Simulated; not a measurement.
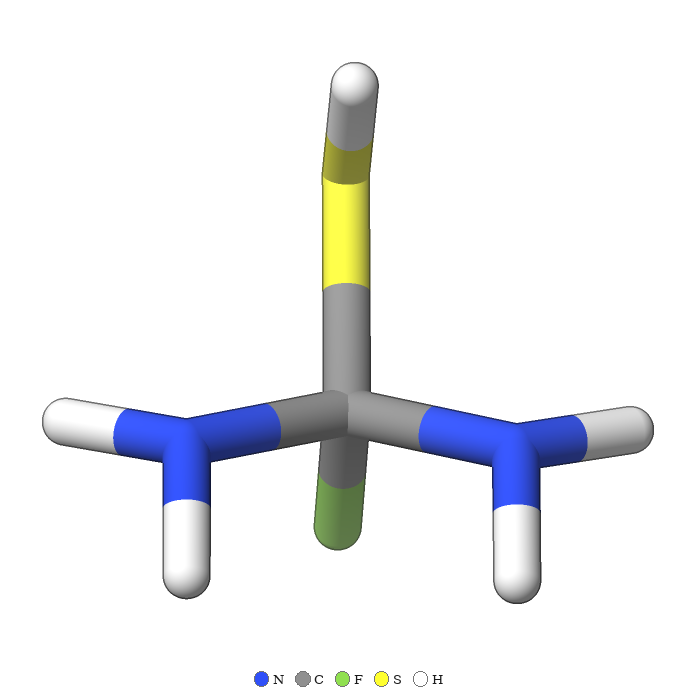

The picture shows the input geometry.

Input file:

```yaml
crystal:
  periodic: [false, false, false]
  atoms:
    - {symbol: N, position_ang: [-0.486714, 1.157841, 0.207541]}
    - {symbol: C, position_ang: [-0.028772, -0.085606, -0.264608]}
    - {symbol: N, position_ang: [0.097994, -1.013164, 0.785331]}
    - {symbol: F, position_ang: [-0.905200, -0.590076, -1.273176]}
    - {symbol: S, position_ang: [1.527747, 0.084411, -1.200946]}
    - {symbol: H, position_ang: [-1.354537, 1.066093, 0.722769]}
    - {symbol: H, position_ang: [-0.611279, 1.805584, -0.557594]}
    - {symbol: H, position_ang: [-0.767750, -1.113857, 1.302392]}
    - {symbol: H, position_ang: [0.390860, -1.913191, 0.432203]}
    - {symbol: H, position_ang: [2.220750, 0.550764, -0.150913]}
basis:
  gaussian: {orbitals: def2-SVP}
hamiltonian: {xc: {name: r2SCAN}}
md: {timestep: 0.5 fs, n_steps: 30, ensemble: nve, temperature: 1500, initial_velocities: maxwell_boltzmann, seed: 190}
```

It was started with:

```sh
dft run in.yaml --threads 4 --pin off --events-out ev --progress --plain --max-ram 10444MiB
```

Result (its end):

```
mean field -17637.25762266 eV, -648.1572626703 hartree, gradient 1.9e-5 eV, S^2 0.000000; 1 other end points of the search recorded, 0 dependent functions left out
the calculation of the forces begins
reference -17637.25763048 eV, -648.1572629574 hartree; 25, 25 occupied and 74, 74 virtual orbitals, 1145 factors
md step    30: t =    15.00 fs  T =   687.8 K  F+E_penalty+E_count = -17637.25762266 eV  E_kin = 0.711241 eV  conserved = -17636.54638204 eV  (50 SCF iters)
Total energy: -17637.25763048 eV, -648.1572629574 hartree
Atom 0 at    -0.554388     1.153057     0.099786 Å, force    -1.070719     0.215099     1.324884 eV/Å
Atom 1 at    -0.014362    -0.101120    -0.272658 Å, force    -0.564596    -0.331578    -0.721600 eV/Å
Atom 2 at     0.083107    -1.066316     0.768677 Å, force     0.005402     1.973198     0.046507 eV/Å
Atom 3 at    -1.069607    -0.578871    -1.169395 Å, force     1.370169    -0.561851    -0.751644 eV/Å
Atom 4 at     1.673173     0.143696    -1.204189 Å, force    -2.218556    -0.176583    -1.269362 eV/Å
Atom 5 at    -1.193950     0.929886     0.897475 Å, force     0.569657     0.511303    -0.399813 eV/Å
Atom 6 at    -1.260021     1.369934    -0.636172 Å, force     0.970733     0.150038     0.363151 eV/Å
Atom 7 at    -0.766233    -0.877977     1.336176 Å, force     0.566749    -1.073304    -0.249003 eV/Å
Atom 8 at     0.111518    -1.974620     0.319904 Å, force    -0.226586    -0.327760     0.268691 eV/Å
Atom 9 at     2.435603    -0.158696    -0.196718 Å, force     0.597748    -0.378563     1.388189 eV/Å
Dipole moment:    -0.331571    -0.219371     0.430082 e Å
```

The run converged.

Time and hardware: the calculation behind this (10 atoms in its input) needed 27 s of wall time on 4 threads of Intel Xeon 6975P-C. The host was shared with other jobs. The program was a development build.
